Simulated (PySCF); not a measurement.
**C3H9AlO3 (SMILES C[O+]([AlH3-])COC=O): density, localisation and related maps**

Input file:

```
{"job": {"kind": "uv", "xc": "CAM-B3LYP", "basis": "def2-SVPD", "ip": true}, "charge": 0, "multiplicity": 1}
C     -0.016641     1.507037     0.249243
O     -0.598832     0.200403     0.296551
Al    -2.190326    -0.163047    -0.898461
C      0.192319    -0.846512     0.789277
O      1.097614    -1.311804    -0.180621
C      2.347277    -0.818180    -0.165100
O      2.753310     0.011037     0.592456
H     -0.849182     2.208316     0.114539
H      0.507120     1.709024     1.192999
H      0.682980     1.587228    -0.594365
H     -2.451714    -1.661823    -0.392057
H     -3.139103     1.014474    -0.366424
H     -1.530866     0.047447    -2.344258
H     -0.493935    -1.673906     0.999345
H      0.734151    -0.503761     1.682938
H      2.937131    -1.308105    -0.964691
```

Command:

```sh
OMP_NUM_THREADS=1 python probes_run.py task.json out
```

Geometry: PBE0-D3(BJ)/def2-SVP.

The calculation used CAM-B3LYP/def2-SVPD, SCF density, gas phase (PySCF 2.14.0).

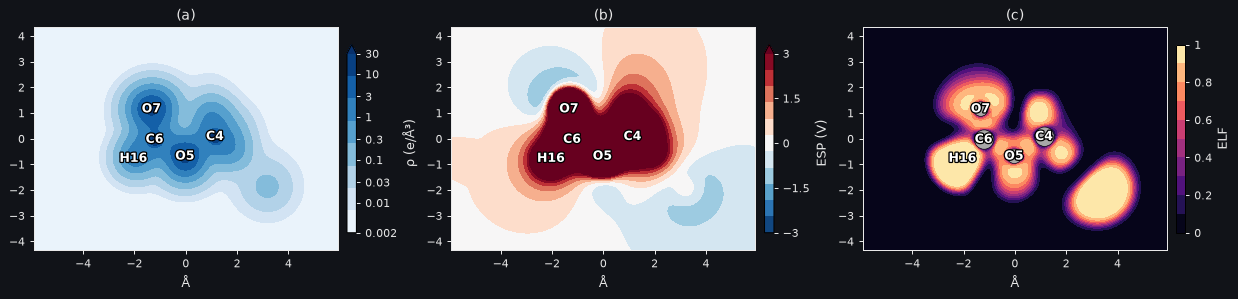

Figure 1. (a) electron density; (b) electrostatic potential; (c) ELF on the plane of atoms O7, C6 and H16. Grey discs cover the atomic cores in the ELF map.

Q: Interpret the plot.

A:
- The section cuts through C, O and H sites.
- C–O (1.19 Å): ρ is about 3.5 e/Å³ halfway; the ELF peaks at about 0.85 between the atoms: a multiple bond.
- C–H (1.11 Å): ρ is about 2 e/Å³ halfway; the ELF climbs to about 1 towards the hydrogen, as it does in any bond to H; an ordinary covalent bond to hydrogen.
- C–O (1.34 Å): ρ at the midpoint is about 2.4 e/Å³; the ELF peaks at about 0.90 between the atoms, as expected for a polar covalent bond.
- The ELF also peaks beside O5 and O7, away from the bonds: lone-pair regions.
- In this plane, outside the dense part of the molecule, the potential is most negative (−1.3 V) near O7.

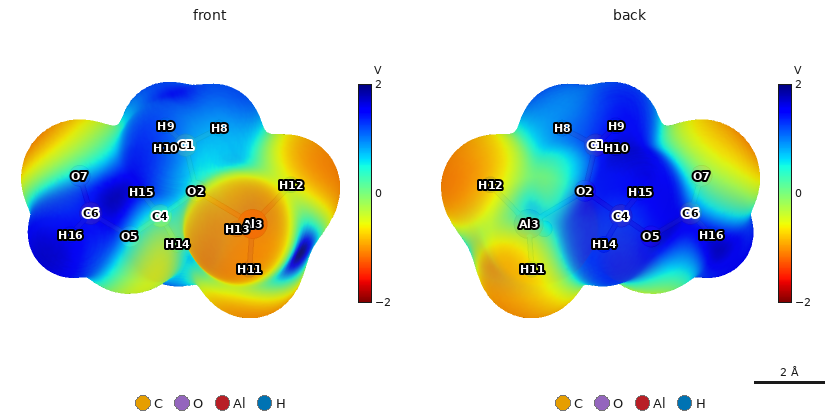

Figure 2. The electrostatic potential painted on the density surface at 0.002 e/bohr³, seen from the front and from behind; red is negative and blue positive.

Q: Describe the electrostatic potential map.

A: The most negative region (about −1.1 V, or −25 kcal/mol for a unit charge) lies over H12 and H13, the most positive (about +1.8 V, or +42 kcal/mol for a unit charge) over Al3 and C6.

Q: How polar is the molecule by this calculation?

A: Its dipole moment is 3.63 D.

Time and hardware: the TDDFT CAM-B3LYP/def2-SVPD run behind this (16 atoms in its input) took 4.2 min of wall time on one thread of AMD EPYC 7R43, with a peak memory of 1.1 GiB. The host was shared with other jobs.
